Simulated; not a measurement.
**Molecular dynamics of GeHClF2 (part 1 of 5)**

The run: molecular dynamics of GeHClF2. Method and program: RHF/def2-SVP.

It belongs to a series of runs on one base structure; here: dynamics from the start. Figures and captions count atoms from 1; the log counts them from 0 in places.

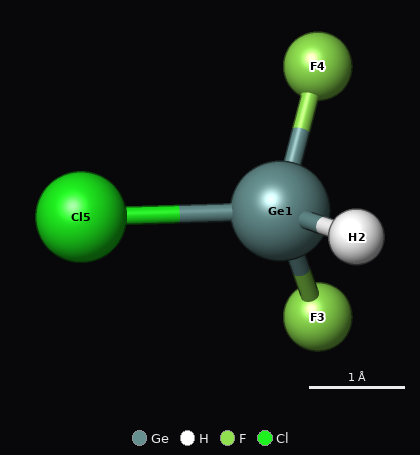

Fig. 1: The input geometry (ball-and-stick view, seen at a tilt; atoms are numbered from 1 in the order of the input). Sticks mark near contacts. Bond lengths as drawn: Cl–Ge 2.12 Å, F–Ge 1.70 Å and Ge–H 1.51 Å.

Input file
```yaml
crystal:
  periodic: [false, false, false]
  atoms:
    - { symbol: Ge, position_ang: [-0.023815, -0.041805, 0.046623] }
    - { symbol: H, position_ang: [0.00349, 0.005822, 1.551362] }
    - { symbol: F, position_ang: [1.555715, -0.005525, -0.581487] }
    - { symbol: F, position_ang: [-0.782059, 1.344166, -0.58179] }
    - { symbol: Cl, position_ang: [-1.006031, -1.743258, -0.742808] }
basis:
  gaussian: { orbitals: def2-SVP }
hamiltonian:
  xc: hf
md:
  timestep: 0.25
  n_steps: 250
  ensemble: nvt_langevin
  temperature: 400.0
  initial_velocities: maxwell_boltzmann
  seed: 436187
  friction: 0.005
```

Launch command:
```bash
dft run input.yaml --threads 1 --pin off --max-ram 2048MiB --backend cpu --events-out ev --progress --plain --runs-dir out
```

What the program printed
```
Engine: dft, aarch64-unknown-linux-gnu
Functional definition: HF
  exchange = exact_x
  correlation = 0
839 factors; integrals over basis functions are off by at most 3.6e-4 eV
mean field evaluation 1: about -74389.7878 eV, gradient 3.7e1 eV
mean field evaluation 2: about -74389.8201 eV, gradient 3.7e1 eV
mean field evaluation 4: about -74392.4434 eV, gradient 2.0e0 eV
mean field evaluation 8: about -74392.4628 eV, gradient 1.2e-4 eV
mean field -74392.46283733 eV, -2733.8725842493 hartree, gradient 2.6e-5 eV, S^2 0.000000; 0 other end points of the search recorded, 0 dependent functions left out
the calculation of the forces begins
reference -74392.46283733 eV, -2733.8725842493 hartree; 34, 34 occupied and 49, 49 virtual orbitals, 839 factors
md step     0: t =     0.00 fs  T =   320.0 K  F+E_penalty+E_count = -74392.46283733 eV  E_kin = 0.206816 eV  (34 SCF iters)
these checks for a lower state are left out or cut short: starts, cluster_reference, orbital_swaps, neighbouring_geometries, increment
839 factors; integrals over basis functions are off by at most 3.6e-4 eV
mean field evaluation 16: about -74392.4627 eV, gradient 3.8e-4 eV
mean field -74392.46267906 eV, -2733.8725784333 hartree, gradient 1.2e-5 eV, S^2 0.000000; 0 other end points of the search recorded, 0 dependent functions left out
the calculation of the forces begins
reference -74392.46267906 eV, -2733.8725784333 hartree; 34, 34 occupied and 49, 49 virtual orbitals, 839 factors
md step     1: t =     0.25 fs  T =   305.2 K  F+E_penalty+E_count = -74392.46267906 eV  E_kin = 0.197241 eV  (27 SCF iters)
[... from here on the SCF iterations and repeated set-up lines of each step are left out, up to the last step ...]
md step     2: t =     0.50 fs  T =   294.2 K  F+E_penalty+E_count = -74392.46222729 eV  E_kin = 0.190132 eV  (27 SCF iters)
md step     3: t =     0.75 fs  T =   285.2 K  F+E_penalty+E_count = -74392.46149737 eV  E_kin = 0.184348 eV  (27 SCF iters)
md step     4: t =     1.00 fs  T =   286.8 K  F+E_penalty+E_count = -74392.46053932 eV  E_kin = 0.185365 eV  (27 SCF iters)
md step     5: t =     1.25 fs  T =   293.8 K  F+E_penalty+E_count = -74392.45937459 eV  E_kin = 0.189870 eV  (27 SCF iters)
md step     6: t =     1.50 fs  T =   297.1 K  F+E_penalty+E_count = -74392.45802222 eV  E_kin = 0.192025 eV  (27 SCF iters)
md step     7: t =     1.75 fs  T =   300.5 K  F+E_penalty+E_count = -74392.45658126 eV  E_kin = 0.194228 eV  (27 SCF iters)
md step     8: t =     2.00 fs  T =   310.3 K  F+E_penalty+E_count = -74392.45507508 eV  E_kin = 0.200525 eV  (26 SCF iters)
md step     9: t =     2.25 fs  T =   296.9 K  F+E_penalty+E_count = -74392.45349883 eV  E_kin = 0.191857 eV  (26 SCF iters)
md step    10: t =     2.50 fs  T =   296.9 K  F+E_penalty+E_count = -74392.45186893 eV  E_kin = 0.191906 eV  (26 SCF iters)
md step    11: t =     2.75 fs  T =   306.3 K  F+E_penalty+E_count = -74392.45010499 eV  E_kin = 0.197951 eV  (26 SCF iters)
md step    12: t =     3.00 fs  T =   302.0 K  F+E_penalty+E_count = -74392.44833553 eV  E_kin = 0.195187 eV  (26 SCF iters)
md step    13: t =     3.25 fs  T =   298.2 K  F+E_penalty+E_count = -74392.44667519 eV  E_kin = 0.192711 eV  (26 SCF iters)
md step    14: t =     3.50 fs  T =   291.6 K  F+E_penalty+E_count = -74392.44502247 eV  E_kin = 0.188452 eV  (26 SCF iters)
md step    15: t =     3.75 fs  T =   288.2 K  F+E_penalty+E_count = -74392.44337409 eV  E_kin = 0.186264 eV  (26 SCF iters)
md step    16: t =     4.00 fs  T =   281.3 K  F+E_penalty+E_count = -74392.44170153 eV  E_kin = 0.181835 eV  (26 SCF iters)
md step    17: t =     4.25 fs  T =   288.2 K  F+E_penalty+E_count = -74392.44001837 eV  E_kin = 0.186286 eV  (27 SCF iters)
md step    18: t =     4.50 fs  T =   306.4 K  F+E_penalty+E_count = -74392.43825852 eV  E_kin = 0.198042 eV  (27 SCF iters)
md step    19: t =     4.75 fs  T =   297.7 K  F+E_penalty+E_count = -74392.43630419 eV  E_kin = 0.192434 eV  (26 SCF iters)
md step    20: t =     5.00 fs  T =   300.3 K  F+E_penalty+E_count = -74392.43423668 eV  E_kin = 0.194107 eV  (26 SCF iters)
md step    21: t =     5.25 fs  T =   301.9 K  F+E_penalty+E_count = -74392.43211056 eV  E_kin = 0.195110 eV  (26 SCF iters)
md step    22: t =     5.50 fs  T =   287.4 K  F+E_penalty+E_count = -74392.42988235 eV  E_kin = 0.185760 eV  (26 SCF iters)
md step    23: t =     5.75 fs  T =   284.7 K  F+E_penalty+E_count = -74392.42760420 eV  E_kin = 0.184002 eV  (25 SCF iters)
md step    24: t =     6.00 fs  T =   280.1 K  F+E_penalty+E_count = -74392.42530234 eV  E_kin = 0.181057 eV  (26 SCF iters)
md step    25: t =     6.25 fs  T =   275.2 K  F+E_penalty+E_count = -74392.42295377 eV  E_kin = 0.177840 eV  (34 SCF iters)
md step    26: t =     6.50 fs  T =   266.1 K  F+E_penalty+E_count = -74392.42056348 eV  E_kin = 0.171949 eV  (26 SCF iters)
md step    27: t =     6.75 fs  T =   271.7 K  F+E_penalty+E_count = -74392.41815067 eV  E_kin = 0.175596 eV  (26 SCF iters)
md step    28: t =     7.00 fs  T =   262.3 K  F+E_penalty+E_count = -74392.41569045 eV  E_kin = 0.169545 eV  (26 SCF iters)
md step    29: t =     7.25 fs  T =   251.3 K  F+E_penalty+E_count = -74392.41316102 eV  E_kin = 0.162396 eV  (25 SCF iters)
md step    30: t =     7.50 fs  T =   249.5 K  F+E_penalty+E_count = -74392.41054486 eV  E_kin = 0.161242 eV  (26 SCF iters)
md step    31: t =     7.75 fs  T =   251.8 K  F+E_penalty+E_count = -74392.40778178 eV  E_kin = 0.162763 eV  (25 SCF iters)
md step    32: t =     8.00 fs  T =   252.8 K  F+E_penalty+E_count = -74392.40504790 eV  E_kin = 0.163394 eV  (25 SCF iters)
md step    33: t =     8.25 fs  T =   239.3 K  F+E_penalty+E_count = -74392.40256889 eV  E_kin = 0.154646 eV  (26 SCF iters)
md step    34: t =     8.50 fs  T =   237.6 K  F+E_penalty+E_count = -74392.40035383 eV  E_kin = 0.153532 eV  (25 SCF iters)
md step    35: t =     8.75 fs  T =   229.4 K  F+E_penalty+E_count = -74392.39826440 eV  E_kin = 0.148286 eV  (25 SCF iters)
md step    36: t =     9.00 fs  T =   223.0 K  F+E_penalty+E_count = -74392.39635987 eV  E_kin = 0.144095 eV  (25 SCF iters)
md step    37: t =     9.25 fs  T =   227.6 K  F+E_penalty+E_count = -74392.39462420 eV  E_kin = 0.147113 eV  (25 SCF iters)
md step    38: t =     9.50 fs  T =   222.9 K  F+E_penalty+E_count = -74392.39301707 eV  E_kin = 0.144076 eV  (25 SCF iters)
md step    39: t =     9.75 fs  T =   219.6 K  F+E_penalty+E_count = -74392.39163737 eV  E_kin = 0.141905 eV  (25 SCF iters)
md step    40: t =    10.00 fs  T =   213.4 K  F+E_penalty+E_count = -74392.39046855 eV  E_kin = 0.137927 eV  (25 SCF iters)
md step    41: t =    10.25 fs  T =   211.4 K  F+E_penalty+E_count = -74392.38946589 eV  E_kin = 0.136597 eV  (25 SCF iters)
md step    42: t =    10.50 fs  T =   204.2 K  F+E_penalty+E_count = -74392.38853112 eV  E_kin = 0.131977 eV  (25 SCF iters)
md step    43: t =    10.75 fs  T =   204.8 K  F+E_penalty+E_count = -74392.38780262 eV  E_kin = 0.132374 eV  (25 SCF iters)
md step    44: t =    11.00 fs  T =   206.7 K  F+E_penalty+E_count = -74392.38730534 eV  E_kin = 0.133582 eV  (24 SCF iters)
md step    45: t =    11.25 fs  T =   201.9 K  F+E_penalty+E_count = -74392.38682384 eV  E_kin = 0.130459 eV  (24 SCF iters)
md step    46: t =    11.50 fs  T =   200.1 K  F+E_penalty+E_count = -74392.38631184 eV  E_kin = 0.129306 eV  (22 SCF iters)
md step    47: t =    11.75 fs  T =   199.7 K  F+E_penalty+E_count = -74392.38595496 eV  E_kin = 0.129074 eV  (22 SCF iters)
md step    48: t =    12.00 fs  T =   200.6 K  F+E_penalty+E_count = -74392.38580871 eV  E_kin = 0.129624 eV  (21 SCF iters)
md step    49: t =    12.25 fs  T =   200.5 K  F+E_penalty+E_count = -74392.38586448 eV  E_kin = 0.129599 eV  (23 SCF iters)
md step    50: t =    12.50 fs  T =   206.9 K  F+E_penalty+E_count = -74392.38610032 eV  E_kin = 0.133706 eV  (24 SCF iters)
md step    51: t =    12.75 fs  T =   200.9 K  F+E_penalty+E_count = -74392.38638049 eV  E_kin = 0.129824 eV  (24 SCF iters)
md step    52: t =    13.00 fs  T =   192.6 K  F+E_penalty+E_count = -74392.38683474 eV  E_kin = 0.124469 eV  (26 SCF iters)
md step    53: t =    13.25 fs  T =   184.5 K  F+E_penalty+E_count = -74392.38750894 eV  E_kin = 0.119231 eV  (34 SCF iters)
md step    54: t =    13.50 fs  T =   180.8 K  F+E_penalty+E_count = -74392.38835490 eV  E_kin = 0.116822 eV  (24 SCF iters)
md step    55: t =    13.75 fs  T =   180.0 K  F+E_penalty+E_count = -74392.38941364 eV  E_kin = 0.116325 eV  (24 SCF iters)
md step    56: t =    14.00 fs  T =   170.5 K  F+E_penalty+E_count = -74392.39060616 eV  E_kin = 0.110209 eV  (26 SCF iters)
md step    57: t =    14.25 fs  T =   168.0 K  F+E_penalty+E_count = -74392.39190031 eV  E_kin = 0.108572 eV  (24 SCF iters)
md step    58: t =    14.50 fs  T =   171.7 K  F+E_penalty+E_count = -74392.39328255 eV  E_kin = 0.110975 eV  (24 SCF iters)
md step    59: t =    14.75 fs  T =   182.8 K  F+E_penalty+E_count = -74392.39474513 eV  E_kin = 0.118174 eV  (24 SCF iters)
md step    60: t =    15.00 fs  T =   198.7 K  F+E_penalty+E_count = -74392.39642491 eV  E_kin = 0.128396 eV  (26 SCF iters)
md step    61: t =    15.25 fs  T =   212.0 K  F+E_penalty+E_count = -74392.39825683 eV  E_kin = 0.136986 eV  (25 SCF iters)
md step    62: t =    15.50 fs  T =   200.1 K  F+E_penalty+E_count = -74392.40005609 eV  E_kin = 0.129299 eV  (26 SCF iters)
md step    63: t =    15.75 fs  T =   200.1 K  F+E_penalty+E_count = -74392.40178707 eV  E_kin = 0.129344 eV  (26 SCF iters)
md step    64: t =    16.00 fs  T =   205.5 K  F+E_penalty+E_count = -74392.40343288 eV  E_kin = 0.132841 eV  (26 SCF iters)
md step    65: t =    16.25 fs  T =   222.0 K  F+E_penalty+E_count = -74392.40511076 eV  E_kin = 0.143462 eV  (26 SCF iters)
md step    66: t =    16.50 fs  T =   228.2 K  F+E_penalty+E_count = -74392.40685906 eV  E_kin = 0.147495 eV  (26 SCF iters)
md step    67: t =    16.75 fs  T =   233.9 K  F+E_penalty+E_count = -74392.40857827 eV  E_kin = 0.151140 eV  (25 SCF iters)
md step    68: t =    17.00 fs  T =   229.8 K  F+E_penalty+E_count = -74392.41029738 eV  E_kin = 0.148530 eV  (25 SCF iters)
md step    69: t =    17.25 fs  T =   226.1 K  F+E_penalty+E_count = -74392.41197992 eV  E_kin = 0.146105 eV  (25 SCF iters)
md step    70: t =    17.50 fs  T =   219.1 K  F+E_penalty+E_count = -74392.41355794 eV  E_kin = 0.141626 eV  (25 SCF iters)
md step    71: t =    17.75 fs  T =   228.3 K  F+E_penalty+E_count = -74392.41508657 eV  E_kin = 0.147539 eV  (25 SCF iters)
md step    72: t =    18.00 fs  T =   227.2 K  F+E_penalty+E_count = -74392.41665917 eV  E_kin = 0.146835 eV  (25 SCF iters)
md step    73: t =    18.25 fs  T =   235.5 K  F+E_penalty+E_count = -74392.41825389 eV  E_kin = 0.152199 eV  (25 SCF iters)
md step    74: t =    18.50 fs  T =   235.6 K  F+E_penalty+E_count = -74392.41984492 eV  E_kin = 0.152254 eV  (25 SCF iters)
md step    75: t =    18.75 fs  T =   222.8 K  F+E_penalty+E_count = -74392.42139674 eV  E_kin = 0.143991 eV  (25 SCF iters)
md step    76: t =    19.00 fs  T =   210.6 K  F+E_penalty+E_count = -74392.42289258 eV  E_kin = 0.136107 eV  (26 SCF iters)
md step    77: t =    19.25 fs  T =   222.3 K  F+E_penalty+E_count = -74392.42431088 eV  E_kin = 0.143666 eV  (25 SCF iters)
md step    78: t =    19.50 fs  T =   233.4 K  F+E_penalty+E_count = -74392.42568482 eV  E_kin = 0.150831 eV  (26 SCF iters)
md step    79: t =    19.75 fs  T =   242.2 K  F+E_penalty+E_count = -74392.42698580 eV  E_kin = 0.156532 eV  (25 SCF iters)
md step    80: t =    20.00 fs  T =   236.8 K  F+E_penalty+E_count = -74392.42814730 eV  E_kin = 0.153013 eV  (34 SCF iters)
md step    81: t =    20.25 fs  T =   224.0 K  F+E_penalty+E_count = -74392.42922171 eV  E_kin = 0.144741 eV  (25 SCF iters)
md step    82: t =    20.50 fs  T =   219.9 K  F+E_penalty+E_count = -74392.43016856 eV  E_kin = 0.142122 eV  (25 SCF iters)
md step    83: t =    20.75 fs  T =   216.7 K  F+E_penalty+E_count = -74392.43095710 eV  E_kin = 0.140047 eV  (25 SCF iters)
md step    84: t =    21.00 fs  T =   219.9 K  F+E_penalty+E_count = -74392.43158301 eV  E_kin = 0.142137 eV  (25 SCF iters)
md step    85: t =    21.25 fs  T =   230.9 K  F+E_penalty+E_count = -74392.43207525 eV  E_kin = 0.149227 eV  (26 SCF iters)
md step    86: t =    21.50 fs  T =   242.9 K  F+E_penalty+E_count = -74392.43244360 eV  E_kin = 0.156972 eV  (26 SCF iters)
md step    87: t =    21.75 fs  T =   254.6 K  F+E_penalty+E_count = -74392.43267700 eV  E_kin = 0.164546 eV  (26 SCF iters)
md step    88: t =    22.00 fs  T =   258.6 K  F+E_penalty+E_count = -74392.43274654 eV  E_kin = 0.167149 eV  (27 SCF iters)
md step    89: t =    22.25 fs  T =   264.7 K  F+E_penalty+E_count = -74392.43271509 eV  E_kin = 0.171094 eV  (27 SCF iters)
md step    90: t =    22.50 fs  T =   286.7 K  F+E_penalty+E_count = -74392.43261110 eV  E_kin = 0.185318 eV  (27 SCF iters)
md step    91: t =    22.75 fs  T =   303.3 K  F+E_penalty+E_count = -74392.43238771 eV  E_kin = 0.196034 eV  (27 SCF iters)
md step    92: t =    23.00 fs  T =   297.7 K  F+E_penalty+E_count = -74392.43211706 eV  E_kin = 0.192410 eV  (27 SCF iters)
md step    93: t =    23.25 fs  T =   297.5 K  F+E_penalty+E_count = -74392.43173889 eV  E_kin = 0.192285 eV  (27 SCF iters)
md step    94: t =    23.50 fs  T =   303.6 K  F+E_penalty+E_count = -74392.43130976 eV  E_kin = 0.196247 eV  (27 SCF iters)
md step    95: t =    23.75 fs  T =   294.9 K  F+E_penalty+E_count = -74392.43084521 eV  E_kin = 0.190588 eV  (27 SCF iters)
md step    96: t =    24.00 fs  T =   285.0 K  F+E_penalty+E_count = -74392.43029815 eV  E_kin = 0.184214 eV  (27 SCF iters)
md step    97: t =    24.25 fs  T =   303.0 K  F+E_penalty+E_count = -74392.42970142 eV  E_kin = 0.195827 eV  (27 SCF iters)
md step    98: t =    24.50 fs  T =   293.3 K  F+E_penalty+E_count = -74392.42900377 eV  E_kin = 0.189556 eV  (27 SCF iters)
md step    99: t =    24.75 fs  T =   290.2 K  F+E_penalty+E_count = -74392.42814133 eV  E_kin = 0.187549 eV  (27 SCF iters)
md step   100: t =    25.00 fs  T =   284.5 K  F+E_penalty+E_count = -74392.42718724 eV  E_kin = 0.183895 eV  (27 SCF iters)
md step   101: t =    25.25 fs  T =   291.8 K  F+E_penalty+E_count = -74392.42625150 eV  E_kin = 0.188585 eV  (27 SCF iters)
md step   102: t =    25.50 fs  T =   282.3 K  F+E_penalty+E_count = -74392.42527050 eV  E_kin = 0.182433 eV  (28 SCF iters)
md step   103: t =    25.75 fs  T =   277.1 K  F+E_penalty+E_count = -74392.42415601 eV  E_kin = 0.179092 eV  (26 SCF iters)
md step   104: t =    26.00 fs  T =   291.9 K  F+E_penalty+E_count = -74392.42282513 eV  E_kin = 0.188635 eV  (26 SCF iters)
md step   105: t =    26.25 fs  T =   273.1 K  F+E_penalty+E_count = -74392.42129677 eV  E_kin = 0.176485 eV  (27 SCF iters)
md step   106: t =    26.50 fs  T =   273.5 K  F+E_penalty+E_count = -74392.41966854 eV  E_kin = 0.176779 eV  (35 SCF iters)
md step   107: t =    26.75 fs  T =   272.4 K  F+E_penalty+E_count = -74392.41795353 eV  E_kin = 0.176064 eV  (25 SCF iters)
md step   108: t =    27.00 fs  T =   259.0 K  F+E_penalty+E_count = -74392.41614486 eV  E_kin = 0.167366 eV  (26 SCF iters)
md step   109: t =    27.25 fs  T =   263.0 K  F+E_penalty+E_count = -74392.41421130 eV  E_kin = 0.169958 eV  (25 SCF iters)
md step   110: t =    27.50 fs  T =   250.9 K  F+E_penalty+E_count = -74392.41219119 eV  E_kin = 0.162187 eV  (25 SCF iters)
md step   111: t =    27.75 fs  T =   246.1 K  F+E_penalty+E_count = -74392.41007325 eV  E_kin = 0.159069 eV  (25 SCF iters)
md step   112: t =    28.00 fs  T =   238.8 K  F+E_penalty+E_count = -74392.40775671 eV  E_kin = 0.154323 eV  (26 SCF iters)
md step   113: t =    28.25 fs  T =   235.6 K  F+E_penalty+E_count = -74392.40534957 eV  E_kin = 0.152238 eV  (25 SCF iters)
md step   114: t =    28.50 fs  T =   219.5 K  F+E_penalty+E_count = -74392.40296444 eV  E_kin = 0.141843 eV  (25 SCF iters)
md step   115: t =    28.75 fs  T =   218.8 K  F+E_penalty+E_count = -74392.40062069 eV  E_kin = 0.141387 eV  (25 SCF iters)
md step   116: t =    29.00 fs  T =   238.5 K  F+E_penalty+E_count = -74392.39825102 eV  E_kin = 0.154114 eV  (25 SCF iters)
md step   117: t =    29.25 fs  T =   239.0 K  F+E_penalty+E_count = -74392.39593442 eV  E_kin = 0.154456 eV  (25 SCF iters)
md step   118: t =    29.50 fs  T =   230.4 K  F+E_penalty+E_count = -74392.39387248 eV  E_kin = 0.148901 eV  (25 SCF iters)
md step   119: t =    29.75 fs  T =   218.9 K  F+E_penalty+E_count = -74392.39217149 eV  E_kin = 0.141487 eV  (25 SCF iters)
md step   120: t =    30.00 fs  T =   217.8 K  F+E_penalty+E_count = -74392.39076934 eV  E_kin = 0.140734 eV  (25 SCF iters)
md step   121: t =    30.25 fs  T =   210.1 K  F+E_penalty+E_count = -74392.38962214 eV  E_kin = 0.135816 eV  (25 SCF iters)
md step   122: t =    30.50 fs  T =   223.4 K  F+E_penalty+E_count = -74392.38863074 eV  E_kin = 0.144373 eV  (25 SCF iters)
md step   123: t =    30.75 fs  T =   238.7 K  F+E_penalty+E_count = -74392.38779974 eV  E_kin = 0.154302 eV  (25 SCF iters)
md step   124: t =    31.00 fs  T =   233.9 K  F+E_penalty+E_count = -74392.38722320 eV  E_kin = 0.151168 eV  (25 SCF iters)
md step   125: t =    31.25 fs  T =   249.8 K  F+E_penalty+E_count = -74392.38682596 eV  E_kin = 0.161468 eV  (25 SCF iters)
md step   126: t =    31.50 fs  T =   250.8 K  F+E_penalty+E_count = -74392.38656917 eV  E_kin = 0.162103 eV  (25 SCF iters)
md step   127: t =    31.75 fs  T =   241.9 K  F+E_penalty+E_count = -74392.38632561 eV  E_kin = 0.156345 eV  (26 SCF iters)
md step   128: t =    32.00 fs  T =   241.0 K  F+E_penalty+E_count = -74392.38611783 eV  E_kin = 0.155749 eV  (25 SCF iters)
md step   129: t =    32.25 fs  T =   238.9 K  F+E_penalty+E_count = -74392.38602356 eV  E_kin = 0.154372 eV  (25 SCF iters)
md step   130: t =    32.50 fs  T =   242.3 K  F+E_penalty+E_count = -74392.38606864 eV  E_kin = 0.156626 eV  (25 SCF iters)
md step   131: t =    32.75 fs  T =   246.7 K  F+E_penalty+E_count = -74392.38614080 eV  E_kin = 0.159421 eV  (25 SCF iters)
md step   132: t =    33.00 fs  T =   249.3 K  F+E_penalty+E_count = -74392.38612430 eV  E_kin = 0.161135 eV  (25 SCF iters)
md step   133: t =    33.25 fs  T =   241.5 K  F+E_penalty+E_count = -74392.38614609 eV  E_kin = 0.156074 eV  (25 SCF iters)
md step   134: t =    33.50 fs  T =   229.2 K  F+E_penalty+E_count = -74392.38619615 eV  E_kin = 0.148155 eV  (34 SCF iters)
md step   135: t =    33.75 fs  T =   244.3 K  F+E_penalty+E_count = -74392.38626061 eV  E_kin = 0.157883 eV  (26 SCF iters)
md step   136: t =    34.00 fs  T =   256.5 K  F+E_penalty+E_count = -74392.38640272 eV  E_kin = 0.165773 eV  (26 SCF iters)
md step   137: t =    34.25 fs  T =   255.1 K  F+E_penalty+E_count = -74392.38665990 eV  E_kin = 0.164846 eV  (25 SCF iters)
md step   138: t =    34.50 fs  T =   242.6 K  F+E_penalty+E_count = -74392.38700009 eV  E_kin = 0.156764 eV  (25 SCF iters)
md step   139: t =    34.75 fs  T =   244.8 K  F+E_penalty+E_count = -74392.38744815 eV  E_kin = 0.158238 eV  (25 SCF iters)
md step   140: t =    35.00 fs  T =   240.1 K  F+E_penalty+E_count = -74392.38808294 eV  E_kin = 0.155188 eV  (25 SCF iters)
md step   141: t =    35.25 fs  T =   229.6 K  F+E_penalty+E_count = -74392.38879700 eV  E_kin = 0.148383 eV  (25 SCF iters)
```

Time and hardware: the run behind this (5 atoms in its input) took 6.2 min (wall time) on one thread of Arm Neoverse V1, with a peak memory of 0.16 GiB. The host was shared, and the program was a development build.
